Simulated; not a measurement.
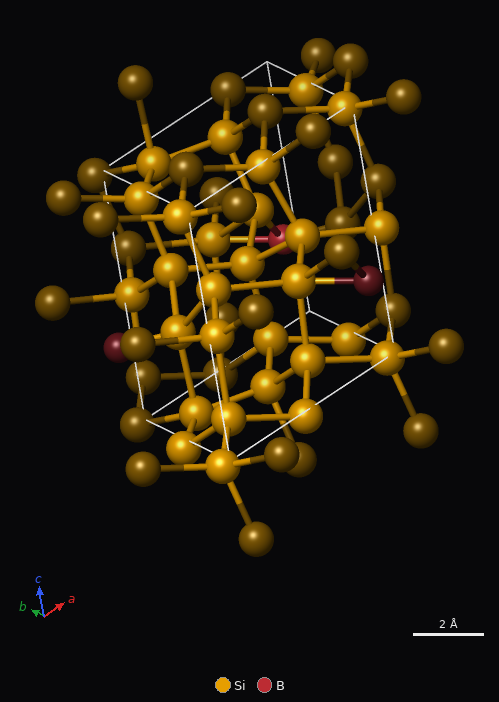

*The input geometry (ball-and-stick view of the cell of the calculation, seen slightly off an axis; neighbours outside the cell are drawn fainter).*

## Si16B: molecular dynamics (part 1 of 5)

The run: molecular dynamics of Si16B (defect cell, 17 atoms in the cell). Method and program: DFT PBE-D3(BJ), scalar-relativistic, plane waves, PAW, PAW set soft_1, spin-polarised.

One setting was made poor on purpose. It belongs to a series of runs on one base structure; here: dynamics from the last frame of the run before.

Log:
```
Warning: md: disabling space-group detection — thermal motion breaks the input geometry's symmetry, so no spatial operation reduces the k-mesh or symmetrises the density; time reversal is kept, so that k and −k are solved as one point where they differ and the mesh holds both, and exact exchange and, on two spinor components, a DFT+U term hold to it where the run has them: on two components no moment then forms, and a state that bears one, which a typed moment (crystal.atoms[].spin; refused beside efield: under a hybrid functional) reaches, can lie lower, under hf by electronvolts; crystal.symmetry.detect: false (a key that needs symmetry detection or time reversal refuses this as the deck is read) with time_reversal: false beside it drops time reversal too
Engine: dft, aarch64-unknown-linux-gnu
Pseudopotentials: kind: paw
Pseudopotential: Si, paw, valence charge 4, recommended cutoff 420 eV (normal), [file]
Pseudopotential: B, paw, valence charge 3, recommended cutoff 420 eV (normal), [file]
Functional definition: PBE
  parameter kappa = 0.804
  parameter beta = 0.06672455060314922
  exchange = pbe_x(kappa = kappa, mu = beta*pi^2/3)
  correlation = pbe_c(beta = beta)
Crystal: 17 atoms, lattice volume = 320.206 Å³
Basis set: ecut = 420 eV, 6231 PW (Γ), exchange–correlation on 108×108×108 points (8 copies of the dense FFT grid, shifted against one another)
Bands: 51, of which v1, the nominal top of the filled ones, is band 34 counted from 1 (33 counted from 0)
Symmetry: 1 space group operations
k-points: 8
Non-local potential: Si, projectors of the file, l = 0: 2, l = 1: 2, l = 2: 1
Non-local potential: B, projectors of the file, l = 0: 2, l = 1: 2, l = 2: 1
PAW form: soft (Blöchl's): semilocal exchange-correlation on the pseudo side does not see the compensation charge
PAW one-centre angular grid: Si, 110 points (default); XC on 64 Gauss nodes
PAW one-centre angular grid: B, 110 points (default); XC on 64 Gauss nodes
Initial density: superposition of atomic densities (chi_scale 0.1, normalization cell)
Starting moments: Σ|m| = 1 μB on 1 of 17 sites
Initial wavefunctions: pseudopotential atomic-orbital guess
Functional: x = pbe(κ = 0.804, μ = 0.2195149727645171), c = pbe(β = 0.06672455060314922)
SCF iter   1: F=—  HF=-10330.361632 eV  |F-HF|=—  |Δ(HF+E_count)|=         —  Δρ=2.71e-2 (↑2.35e-2 ↓2.71e-2)  dr2=9.91e0  dr2_m=6.98e-2  M=0.275 μB ∫|m|=0.423 μB  β_m=0.30  ethr=3.10e-3  ⟨swp⟩=9.8  Hψ=4976  notcnv=0  defer=32
preconditioner: auto → Kerker (q_TF=auto, 2.102 Å⁻¹)  [metal: Δε(μ)=0.055 eV  Ē_g=8.020 eV  σ=0.050 eV  W_gap=0.27  n_scr=58 (ndim 8)  ℏωp=17.0 eV  f_vac=0.000  D(μ)=3.94/eV (n_scr^D=14)]
spin=Collinear: Kerker preconditioning applied to the charge; magnetization (m = ρ↑ − ρ↓) channel mixes plain (no charge-response kernel on spin).
SCF iter   2: F=—  HF=-10329.311740 eV  |F-HF|=—  |Δ(HF+E_count)|=    1.05e0  Δρ=1.99e-2 (↑1.78e-2 ↓1.99e-2)  dr2=5.03e0  dr2_m=4.61e-2  M=0.186 μB ∫|m|=0.332 μB  β_m=0.30  ethr=3.10e-3  ⟨swp⟩=2.4  Hψ=1098  notcnv=0  defer=76
preconditioner: auto → Resta (q_TF=auto, 2.102 Å⁻¹)  ε∞=5.5  [insulator: Δε(μ)=0.123 eV  Ē_g=7.980 eV  σ=0.050 eV  W_gap=0.51  n_scr=58 (ndim 8)  ℏωp=17.0 eV  f_vac=0.000  D(μ)=2.98/eV (n_scr^D=14)  ε∞_Penn≈5.5]
spin=Collinear: Resta preconditioning applied to the charge; magnetization (m = ρ↑ − ρ↓) channel mixes plain (no charge-response kernel on spin).
SCF iter   3: F=—  HF=-10328.183630 eV  |F-HF|=—  |Δ(HF+E_count)|=    1.13e0  Δρ=6.26e-3 (↑6.26e-3 ↓4.90e-3)  dr2=3.72e-1  dr2_m=3.10e-2  M=0.154 μB ∫|m|=0.268 μB  β_m=0.30  ethr=3.10e-3  ⟨swp⟩=2.9  Hψ=1456  notcnv=0  defer=76
SCF iter   4: F=—  HF=-10328.151823 eV  |F-HF|=—  |Δ(HF+E_count)|=   3.18e-2  Δρ=3.48e-3 (↑3.48e-3 ↓2.65e-3)  dr2=5.45e-2  dr2_m=1.87e-2  M=0.132 μB ∫|m|=0.233 μB  β_m=0.30  ethr=5.55e-4  ⟨swp⟩=3.1  Hψ=1188  notcnv=0  defer=115
SCF iter   5: F=—  HF=-10328.175579 eV  |F-HF|=—  |Δ(HF+E_count)|=   2.38e-2  Δρ=2.40e-3 (↑2.22e-3 ↓2.40e-3)  dr2=1.73e-2  dr2_m=1.17e-2  M=0.112 μB ∫|m|=0.199 μB  β_m=0.30  ethr=8.14e-5  ⟨swp⟩=2.7  Hψ=1319  notcnv=0  defer=112
SCF iter   6: F=—  HF=-10328.194355 eV  |F-HF|=—  |Δ(HF+E_count)|=   1.88e-2  Δρ=1.72e-3 (↑1.52e-3 ↓1.72e-3)  dr2=1.54e-3  dr2_m=7.53e-3  M=0.093 μB ∫|m|=0.167 μB  β_m=0.30  ethr=2.58e-5  ⟨swp⟩=2.2  Hψ=1315  notcnv=0  defer=112
SCF iter   7: F=—  HF=-10328.200043 eV  |F-HF|=—  |Δ(HF+E_count)|=   5.69e-3  Δρ=1.31e-3 (↑1.31e-3 ↓1.29e-3)  dr2=4.01e-4  dr2_m=4.89e-3  M=0.079 μB ∫|m|=0.142 μB  β_m=0.30  ethr=2.30e-6  ⟨swp⟩=2.1  Hψ=1154  notcnv=0  defer=112
Mixer restart at iter 7: flushing history
spin-set hold released at iteration 7 (site moments contracting): the magnetisation degrees of freedom join the quasi-Newton model from the next iteration; the mixer history was flushed
SCF iter   8: F=—  HF=-10328.203740 eV  |F-HF|=—  |Δ(HF+E_count)|=   3.70e-3  Δρ=1.05e-3 (↑1.05e-3 ↓1.05e-3)  dr2=1.83e-4  dr2_m=3.18e-3  M=0.066 μB ∫|m|=0.121 μB  β_m=0.56  ethr=5.98e-7  ⟨swp⟩=2.1  Hψ=1250  notcnv=0  defer=112
SCF iter   9: F=—  HF=-10328.210637 eV  |F-HF|=—  |Δ(HF+E_count)|=   6.90e-3  Δρ=2.55e-4 (↑2.55e-4 ↓2.06e-4)  dr2=3.26e-5  dr2_m=1.55e-4  M=0.021 μB ∫|m|=0.041 μB  β_m=0.70  ethr=2.74e-7  ⟨swp⟩=3.8  Hψ=1827  notcnv=0  defer=112
SCF iter  10: F=—  HF=-10328.211021 eV  |F-HF|=—  |Δ(HF+E_count)|=   3.84e-4  Δρ=5.75e-5 (↑5.58e-5 ↓5.75e-5)  dr2=3.76e-6  dr2_m=9.05e-6  M=0.007 μB ∫|m|=0.015 μB  β_m=0.85  ethr=4.87e-8  ⟨swp⟩=3.2  Hψ=1803  notcnv=0  defer=112
SCF iter  11: F=—  HF=-10328.211021 eV  |F-HF|=—  |Δ(HF+E_count)|=   3.71e-7  Δρ=1.69e-5 (↑1.69e-5 ↓1.58e-5)  dr2=4.50e-7  dr2_m=7.56e-7  M=0.003 μB ∫|m|=0.005 μB  β_m=0.93  ethr=5.61e-9  ⟨swp⟩=3.4  Hψ=1684  notcnv=0  defer=112
iter 12 did not close the SCF: its close was put off for a magnetic moment that had not settled (scf_convergence_deferred on its scf_iter line)
SCF iter  12: F=-10328.211025 eV  HF=-10328.211025 eV  |F-HF|=1.52e-7  |Δ(HF+E_count)|=   3.74e-6  Δρ=4.83e-6 (↑4.70e-6 ↓4.83e-6)  dr2=3.26e-8  dr2_m=6.47e-8  M=0.001 μB ∫|m|=0.001 μB  β_m=0.96  ethr=1.49e-10  ⟨swp⟩=5.8  Hψ=2979  notcnv=0
iter 13 did not close the SCF: its close was put off for a magnetic moment that had not settled (scf_convergence_deferred on its scf_iter line)
SCF iter  13: F=-10328.211025 eV  HF=-10328.211025 eV  |F-HF|=6.09e-9  |Δ(HF+E_count)|=   3.06e-7  Δρ=1.56e-6 (↑1.56e-6 ↓1.40e-6)  dr2=1.06e-8  dr2_m=5.85e-9  M=0.000 μB ∫|m|=0.000 μB  β_m=0.98  ethr=4.87e-11  ⟨swp⟩=1.8  Hψ=3014  notcnv=0
iter 14 did not close the SCF: its close was put off for a magnetic moment that had not settled (scf_convergence_deferred on its scf_iter line)
SCF iter  14: F=-10328.211025 eV  HF=-10328.211025 eV  |F-HF|=4.37e-10  |Δ(HF+E_count)|=   2.46e-8  Δρ=3.25e-7 (↑2.95e-7 ↓3.25e-7)  dr2=2.91e-10  dr2_m=2.62e-10  M=0.000 μB ∫|m|=0.000 μB  β_m=0.99  ethr=1.58e-11  ⟨swp⟩=1.9  Hψ=2443  notcnv=0
SCF iter  15: F=-10328.211025 eV  HF=-10328.211025 eV  |F-HF|=1.27e-11  |Δ(HF+E_count)|=   1.01e-9  Δρ=7.32e-8 (↑7.32e-8 ↓6.45e-8)  dr2=2.38e-11  dr2_m=1.24e-11  M=0.000 μB ∫|m|=0.000 μB  ethr=1.00e-12  ⟨swp⟩=1.0  Hψ=2132  notcnv=0
WARN: the starting moments were not kept: the SCF closed with an absolute magnetisation of 1.4e-5 μB, where they sum to 1 μB in size (1 site). That is at most 0.1 of that sum. Measured as dr2_m measures the in/out step, that magnetisation stands 5.4e-12 eV from none, at or under the dr2_threshold of 1.0e-7 eV: it is no larger than a step whose dr2_m would equal this threshold. The system may hold no moment; this SCF shows only that its start led to no more than that. To try another start: raise the starting moments (crystal.atoms[].spin, magnetization.per_species, magnetization.initial_magnetization, or on a non-collinear deck that types none of these the spinor_matrix: blocks that start its atoms; where the total moment is fixed, keep their sum and leave initial_magnetization as it is; typed ones take the place of any that the run laid by itself, positive ones on a crystal's lanthanoids without a Hubbard term where scf.initial_density.shell_occupations: [] is typed) or, if the notice of its spin-set hold's release reads "site moments contracting" or "site moments show no strong build", lengthen the hold (scf.mixing.spin_hold: { on: { confirm: 4 } }). Each may lead to a state that holds a moment. A second SCF, from the converged charge density, with the starting moments and any scf.initial_density.shell_occupations laid on it anew, would have followed, and was not run: the deck does not ask for one (magnetization.retry_lost_moments is false, the default). To let it run, set magnetization.retry_lost_moments: true and run the deck again, where that key's refused combinations let it; where memory then withholds it, that run's warning says so.
SCF 1 converged in 15 iterations: F = -10328.211025 eV  dr2 = 2.38e-11
  greatest PAW one-centre occupation: 0.638 electrons in one spin orbital (limit 2), on the Si atom at site 15 (counted from 0), in its partial waves of l = 0
md step     0: t =     0.00 fs  T =     0.0 K  F+E_penalty+E_count = -10328.21102542 eV  E_kin = 0.000000 eV  conserved = -10328.21102542 eV  (15 SCF iters)
Initial density: handed on by an earlier stage of this run
Starting moments: Σ|m| = 1 μB on 1 of 17 sites; this step starts from the density that it was given
Initial wavefunctions: those handed on with the density
iter 1 solved again at ethr=3.20e-9 eV; its pass at ethr=3.10e-3 eV (dr2=2.15e-6 eV) is discarded
SCF iter   1: F=—  HF=-10328.215079 eV  |F-HF|=—  |Δ(HF+E_count)|=         —  Δρ=1.28e-5 (↑1.14e-5 ↓1.28e-5)  dr2=2.83e-6  dr2_m=1.59e-8  M=0.000 μB ∫|m|=0.000 μB  β_m=0.30  ethr=3.20e-9  ⟨swp⟩=4.3  Hψ=3980  notcnv=0
preconditioner: auto → Kerker (q_TF=auto, 2.102 Å⁻¹)  [metal: Δε(μ)=0.052 eV  Ē_g=7.867 eV  σ=0.050 eV  W_gap=0.25  n_scr=58 (ndim 8)  ℏωp=17.0 eV  f_vac=0.000  D(μ)=3.25/eV (n_scr^D=14)]
spin=Collinear: Kerker preconditioning applied to the charge; magnetization (m = ρ↑ − ρ↓) channel mixes plain (no charge-response kernel on spin).
[...]
the starting moments were not kept: the SCF closed with an absolute magnetisation of 1.6e-5 μB, where they sum to 1 μB in size (1 site). That is at most 0.1 of that sum. Measured as dr2_m measures the in/out step, that magnetisation stands 1.5e-11 eV from none, at or under the dr2_threshold of 1.0e-7 eV: it is no larger than a step whose dr2_m would equal this threshold.
md step     1: t =     1.00 fs  T =     2.0 K  F+E_penalty+E_count = -10328.21507811 eV  E_kin = 0.004046 eV  conserved = -10328.21103278 eV  (4 SCF iters)
[... from here on the SCF iterations and repeated set-up lines of each step are left out, up to the last step ...]
md step     2: t =     2.00 fs  T =     7.8 K  F+E_penalty+E_count = -10328.22711930 eV  E_kin = 0.016068 eV  conserved = -10328.21105458 eV  (5 SCF iters)
md step     3: t =     3.00 fs  T =    17.3 K  F+E_penalty+E_count = -10328.24680306 eV  E_kin = 0.035730 eV  conserved = -10328.21108987 eV  (5 SCF iters)
md step     4: t =     4.00 fs  T =    30.2 K  F+E_penalty+E_count = -10328.27356895 eV  E_kin = 0.062483 eV  conserved = -10328.21113714 eV  (5 SCF iters)
md step     5: t =     5.00 fs  T =    46.2 K  F+E_penalty+E_count = -10328.30666517 eV  E_kin = 0.095593 eV  conserved = -10328.21119450 eV  (6 SCF iters)
md step     6: t =     6.00 fs  T =    64.9 K  F+E_penalty+E_count = -10328.34517865 eV  E_kin = 0.134166 eV  conserved = -10328.21125962 eV  (6 SCF iters)
md step     7: t =     7.00 fs  T =    85.7 K  F+E_penalty+E_count = -10328.38807067 eV  E_kin = 0.177185 eV  conserved = -10328.21132988 eV  (6 SCF iters)
md step     8: t =     8.00 fs  T =   108.1 K  F+E_penalty+E_count = -10328.43421576 eV  E_kin = 0.223546 eV  conserved = -10328.21140306 eV  (6 SCF iters)
md step     9: t =     9.00 fs  T =   131.6 K  F+E_penalty+E_count = -10328.48244041 eV  E_kin = 0.272098 eV  conserved = -10328.21147654 eV  (7 SCF iters)
md step    10: t =    10.00 fs  T =   155.5 K  F+E_penalty+E_count = -10328.53156258 eV  E_kin = 0.321678 eV  conserved = -10328.21154818 eV  (7 SCF iters)
md step    11: t =    11.00 fs  T =   179.5 K  F+E_penalty+E_count = -10328.58042704 eV  E_kin = 0.371150 eV  conserved = -10328.21161588 eV  (7 SCF iters)
md step    12: t =    12.00 fs  T =   202.8 K  F+E_penalty+E_count = -10328.62793734 eV  E_kin = 0.419430 eV  conserved = -10328.21167787 eV  (7 SCF iters)
md step    13: t =    13.00 fs  T =   225.1 K  F+E_penalty+E_count = -10328.67308298 eV  E_kin = 0.465519 eV  conserved = -10328.21173275 eV  (6 SCF iters)
md step    14: t =    14.00 fs  T =   245.9 K  F+E_penalty+E_count = -10328.71496043 eV  E_kin = 0.508519 eV  conserved = -10328.21177941 eV  (6 SCF iters)
md step    15: t =    15.00 fs  T =   264.8 K  F+E_penalty+E_count = -10328.75278971 eV  E_kin = 0.547653 eV  conserved = -10328.21181741 eV  (6 SCF iters)
md step    16: t =    16.00 fs  T =   281.5 K  F+E_penalty+E_count = -10328.78592547 eV  E_kin = 0.582274 eV  conserved = -10328.21184667 eV  (6 SCF iters)
md step    17: t =    17.00 fs  T =   295.9 K  F+E_penalty+E_count = -10328.81386287 eV  E_kin = 0.611870 eV  conserved = -10328.21186676 eV  (6 SCF iters)
md step    18: t =    18.00 fs  T =   307.6 K  F+E_penalty+E_count = -10328.83624198 eV  E_kin = 0.636074 eV  conserved = -10328.21187800 eV  (6 SCF iters)
md step    19: t =    19.00 fs  T =   316.5 K  F+E_penalty+E_count = -10328.85284716 eV  E_kin = 0.654657 eV  conserved = -10328.21188052 eV  (6 SCF iters)
md step    20: t =    20.00 fs  T =   322.8 K  F+E_penalty+E_count = -10328.86360550 eV  E_kin = 0.667532 eV  conserved = -10328.21187444 eV  (6 SCF iters)
md step    21: t =    21.00 fs  T =   326.3 K  F+E_penalty+E_count = -10328.86858368 eV  E_kin = 0.674751 eV  conserved = -10328.21185994 eV  (6 SCF iters)
md step    22: t =    22.00 fs  T =   327.1 K  F+E_penalty+E_count = -10328.86798337 eV  E_kin = 0.676496 eV  conserved = -10328.21183750 eV  (6 SCF iters)
md step    23: t =    23.00 fs  T =   325.4 K  F+E_penalty+E_count = -10328.86213509 eV  E_kin = 0.673080 eV  conserved = -10328.21180784 eV  (7 SCF iters)
md step    24: t =    24.00 fs  T =   321.5 K  F+E_penalty+E_count = -10328.85149084 eV  E_kin = 0.664936 eV  conserved = -10328.21177159 eV  (7 SCF iters)
md step    25: t =    25.00 fs  T =   315.6 K  F+E_penalty+E_count = -10328.83661444 eV  E_kin = 0.652610 eV  conserved = -10328.21172918 eV  (7 SCF iters)
md step    26: t =    26.00 fs  T =   307.9 K  F+E_penalty+E_count = -10328.81816989 eV  E_kin = 0.636748 eV  conserved = -10328.21168155 eV  (7 SCF iters)
md step    27: t =    27.00 fs  T =   298.9 K  F+E_penalty+E_count = -10328.79690670 eV  E_kin = 0.618082 eV  conserved = -10328.21162994 eV  (7 SCF iters)
md step    28: t =    28.00 fs  T =   288.9 K  F+E_penalty+E_count = -10328.77364170 eV  E_kin = 0.597416 eV  conserved = -10328.21157544 eV  (8 SCF iters)
md step    29: t =    29.00 fs  T =   278.3 K  F+E_penalty+E_count = -10328.74923878 eV  E_kin = 0.575602 eV  conserved = -10328.21151959 eV  (8 SCF iters)
md step    30: t =    30.00 fs  T =   267.6 K  F+E_penalty+E_count = -10328.72458543 eV  E_kin = 0.553517 eV  conserved = -10328.21146426 eV  (8 SCF iters)
md step    31: t =    31.00 fs  T =   257.3 K  F+E_penalty+E_count = -10328.70056668 eV  E_kin = 0.532042 eV  conserved = -10328.21141077 eV  (7 SCF iters)
md step    32: t =    32.00 fs  T =   247.6 K  F+E_penalty+E_count = -10328.67803999 eV  E_kin = 0.512033 eV  conserved = -10328.21136089 eV  (8 SCF iters)
md step    33: t =    33.00 fs  T =   239.0 K  F+E_penalty+E_count = -10328.65780854 eV  E_kin = 0.494295 eV  conserved = -10328.21131600 eV  (8 SCF iters)
md step    34: t =    34.00 fs  T =   231.9 K  F+E_penalty+E_count = -10328.64059750 eV  E_kin = 0.479563 eV  conserved = -10328.21127757 eV  (7 SCF iters)
md step    35: t =    35.00 fs  T =   226.5 K  F+E_penalty+E_count = -10328.62703246 eV  E_kin = 0.468473 eV  conserved = -10328.21124672 eV  (7 SCF iters)
md step    36: t =    36.00 fs  T =   223.2 K  F+E_penalty+E_count = -10328.61762212 eV  E_kin = 0.461550 eV  conserved = -10328.21122406 eV  (7 SCF iters)
md step    37: t =    37.00 fs  T =   222.0 K  F+E_penalty+E_count = -10328.61274613 eV  E_kin = 0.459197 eV  conserved = -10328.21120987 eV  (7 SCF iters)
md step    38: t =    38.00 fs  T =   223.2 K  F+E_penalty+E_count = -10328.61264832 eV  E_kin = 0.461681 eV  conserved = -10328.21120441 eV  (7 SCF iters)
```

Run time: the PBE-D3(BJ) dynamics run behind this (17 atoms in its input) needed 26 min of wall time on one thread of Arm Neoverse V2, with a peak memory of 0.68 GiB. Command: `dft run input.yaml --threads 1 --pin off --max-ram 3072MiB --backend cpu --events-out ev --progress --plain --runs-dir out`. The host was shared, and the program was a development build.
